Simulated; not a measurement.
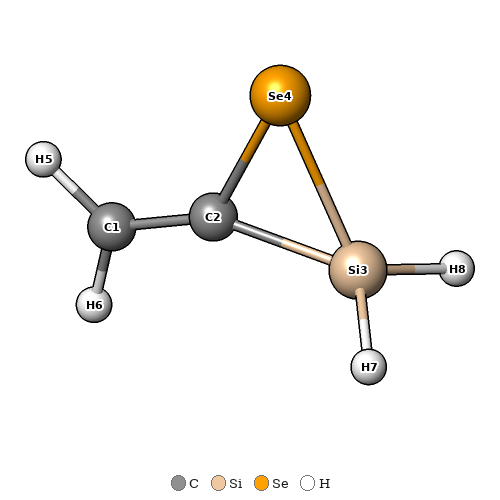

The system is C2H4SeSi, SMILES C=C1[SiH2][Se]1; the picture shows the reference structure. Coordinates scanned: (1) bond length C1–C2; (2) bond length C1–H6. Nothing is relaxed (all other coordinates rigid). Grid: 11 × 11 points. Points are written as (first, second). Energies: eV, counted from the relaxed molecule at the same level. The reference is spin-restricted, which grows unreliable where a bond is stretched far. Level of theory: RKS B3LYP-D4/def2-SVP.

Its coordinates:

```xyz
8

C    -0.5771    1.4876   -0.2132
C    -0.1594    0.2251   -0.2819
Si    0.5962   -1.2724    0.4321
Se   -0.1570   -1.1265   -1.7158
H    -1.0352    2.0053   -1.0622
H    -0.4691    2.0525    0.7191
H     2.0608   -1.3259    0.6688
H    -0.1672   -2.1027    1.3974
```

Range: bond length C1–C2 from 1.092 to 1.997 Å; bond length C1–H6 from 0.920 to 1.424 Å.

What will the energy surface look like?

The lowest grid point is at (1.364 Å, 1.071 Å), 0.040 eV from the relaxed molecule at the same level. It is the only kind of minimum in the scanned range. The highest grid point, (1.997 Å, 1.424 Å), lies 5.71 eV above the lowest. Round the minimum the two coordinates are nearly uncoupled.

```
bond length C1–H6 ↓, bond length C1–C2 →  1.092  1.182  1.273  1.364  1.454  1.545  1.635  1.726  1.816  1.907  1.997
                                   1.424   3.72   1.87   1.13   1.08   1.43   2.04   2.75   3.52   4.29   5.05   5.75
                                   1.374   3.52   1.66   0.91   0.85   1.20   1.80   2.51   3.29   4.05   4.80   5.51
                                   1.323   3.32   1.45   0.69   0.63   0.98   1.57   2.28   3.05   3.82   4.57   5.27
                                   1.273   3.14   1.27   0.50   0.43   0.77   1.36   2.07   2.84   3.61   4.36   5.06
                                   1.222   2.99   1.10   0.33   0.25   0.59   1.18   1.89   2.66   3.42   4.17   4.88
                                   1.172   2.87   0.98   0.20   0.12   0.46   1.04   1.75   2.52   3.28   4.03   4.74
                                   1.122   2.81   0.92   0.13   0.04   0.38   0.96   1.67   2.43   3.20   3.95   4.65
                                   1.071   2.82   0.92   0.13   0.04   0.37   0.95   1.66   2.42   3.19   3.94   4.64
                                   1.021   2.93   1.03   0.23   0.14   0.47   1.05   1.75   2.52   3.28   4.03   4.74
                                   0.971   3.17   1.26   0.46   0.37   0.70   1.28   1.98   2.74   3.51   4.26   4.97
                                   0.920   3.59   1.68   0.88   0.78   1.11   1.69   2.39   3.16   3.92   4.68   5.38
```

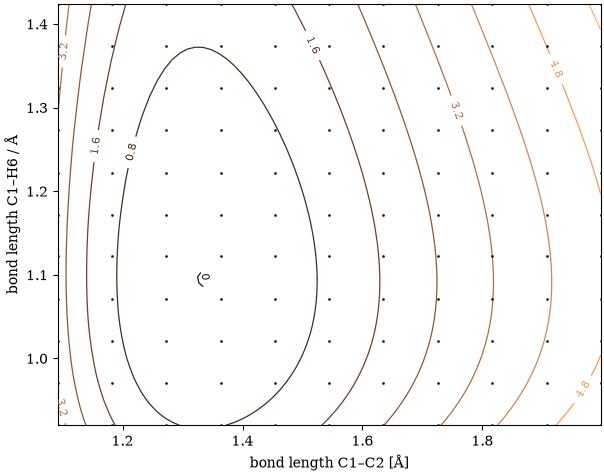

In the figure: contour lines labelled in eV, dots at the grid points. Between grid points the surface is interpolated.

Time for the 121 points that were run: 19 min on 1 thread of Arm Neoverse N1, with other jobs on the host.
